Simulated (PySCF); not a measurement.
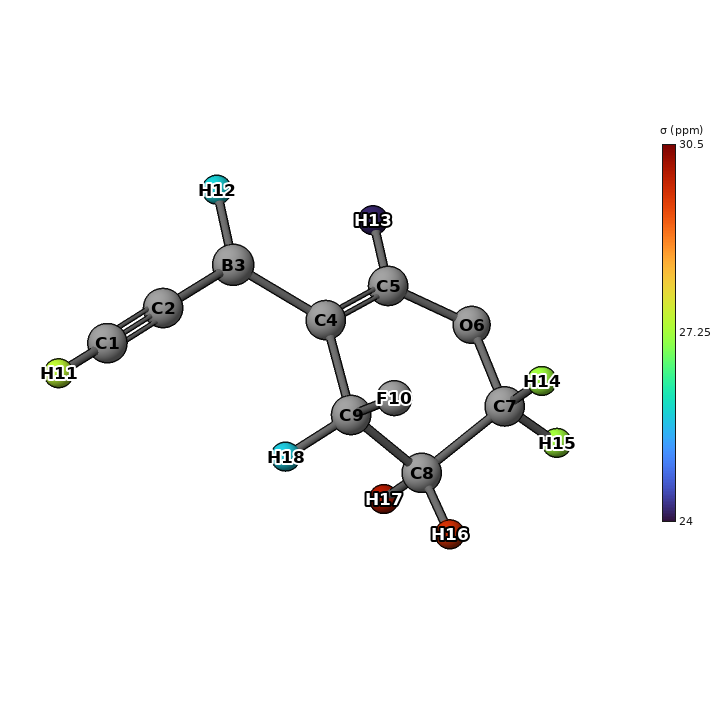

Atoms are coloured by their isotropic NMR shieldings (H only, the others grey). The computed structure is the end point of a GFN2-xTB optimisation. No frequency run is at hand to confirm it as a minimum. Level of theory: GIAO PBE0/pcSseg-1 NMR shielding, non-relativistic, gas phase (PySCF 2.14.0).

Q: Which H atom is the most shielded (lowest chemical shift)?

A: H17 (30.01 ppm).

Q: Which H atom is the least shielded (highest chemical shift)?

A: H13 (24.19 ppm).

Q: How wide is the range of H shifts?

A: 5.82 ppm.

List the isotropic NMR shieldings of the H atoms.

```tsv
atom	σ (ppm)
H11	27.50
H12	25.87
H13	24.19
H14	27.20
H15	27.23
H16	29.68
H17	30.01
H18	25.78
```

The geometry is semi-empirical. Around B such bond lengths and angles can be off by a tenth of an ångström or more and by several degrees, and values that hang on the shape move with them.

Time and hardware: the PBE0/pcSseg-1 NMR shielding run behind this (18 atoms in its input) needed 92 s on one thread of Arm Neoverse N1, with a peak memory of 0.94 GiB. The host was shared with other jobs, which can slow a run.
